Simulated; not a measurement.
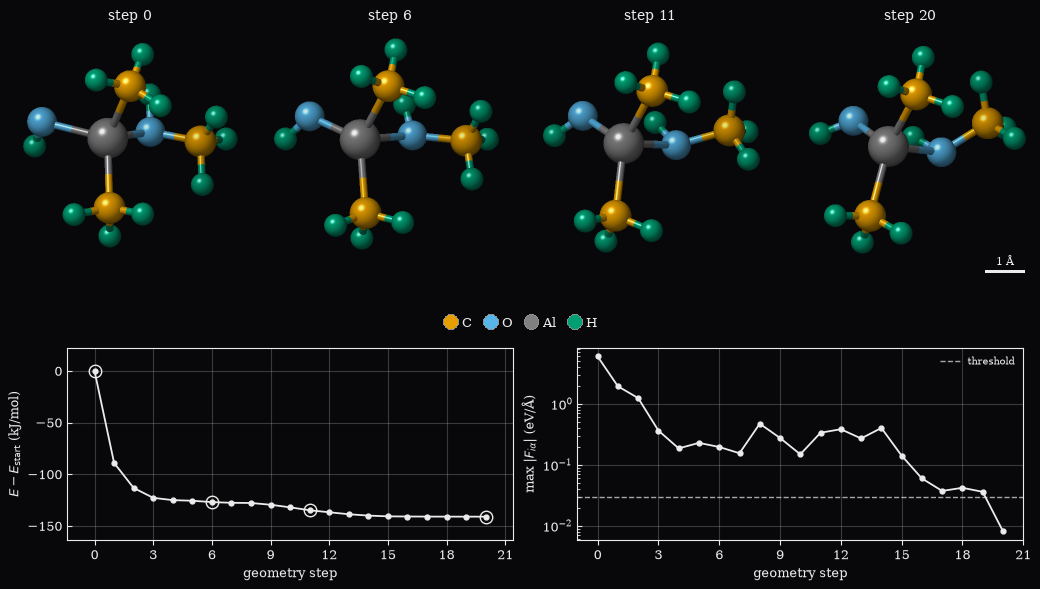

Frames of a relaxation of C3H11AlO2 (coarse preliminary run), marked on the history of the run. The picture is a ball-and-stick view, seen at a tilt.

The start comes from a force field.

Level of theory: RKS PBE-D4/def2-SVP.

Input
```yaml
crystal:
  periodic: [false, false, false]
  atoms:
    - {symbol: C, position_ang: [0.796500, 1.241100, -1.416700]}
    - {symbol: O, position_ang: [0.974400, 1.231300, -0.040900]}
    - {symbol: Al, position_ang: [-0.025200, -0.153300, 0.706400]}
    - {symbol: C, position_ang: [0.644200, -1.885200, -0.072200]}
    - {symbol: C, position_ang: [-1.937700, 0.109500, 0.380800]}
    - {symbol: O, position_ang: [0.317500, -0.172200, 2.526500]}
    - {symbol: H, position_ang: [1.379200, 2.111700, -1.861900]}
    - {symbol: H, position_ang: [1.083600, 0.358000, -1.946200]}
    - {symbol: H, position_ang: [-0.314100, 1.534900, -1.602700]}
    - {symbol: H, position_ang: [1.929500, 0.968100, 0.093000]}
    - {symbol: H, position_ang: [0.041400, -2.046600, -1.016400]}
    - {symbol: H, position_ang: [0.322800, -2.710700, 0.642900]}
    - {symbol: H, position_ang: [1.618200, -1.862700, -0.248200]}
    - {symbol: H, position_ang: [-2.220800, -0.208200, -0.609800]}
    - {symbol: H, position_ang: [-2.522100, -0.487700, 1.141000]}
    - {symbol: H, position_ang: [-2.177800, 1.227500, 0.525500]}
    - {symbol: H, position_ang: [0.071400, 0.744200, 2.839100]}
basis:
  gaussian: {orbitals: def2-SVP}
hamiltonian: {xc: pbe, dispersion: d4}
relax: {f_tol: 0.03, max_steps: 200}
```

Run as
```bash
dft run in.yaml --threads 4 --pin off --events-out ev --progress --plain --max-ram 11315MiB
```

**What happens along the run?**

The energy falls by 140.9 kJ/mol in 20 geometry steps. Largest force component: 6 eV/Å at the start, 0.0082 eV/Å at the end. The largest move after the best rigid fit is that of H9, 1.50 Å. By element the largest moves are H 1.50 Å, O 1.01 Å, C 0.57 Å, Al 0.34 Å. Near-neighbour distances that change, for instance: O2–Al3 1.864 → 2.027 Å, C4–H13 0.990 → 1.111 Å, C1–H9 1.164 → 1.106 Å, Al3–O6 1.852 → 1.803 Å. Among the angles between lasting bonds that change: O2–Al3–O6 107.6° → 79.2°, Al3–O2–H10 105.3° → 82.9°, Al3–O6–H17 104.6° → 123.3°. Among other motions, groups turn about O2–Al3 by about 65°. From step 0 to 6: O and H atoms move most (0.34 Å), energy −126.8 kJ/mol. From step 6 to 11: H9 moves most (0.69 Å), energy −7.90 kJ/mol. From step 11 to 20: H9 moves most (0.56 Å), energy −6.20 kJ/mol.

Timing: the run behind this (17 atoms in its input) took 36 s on 4 threads of Arm Neoverse V2. The host was shared, and the program was a development build.
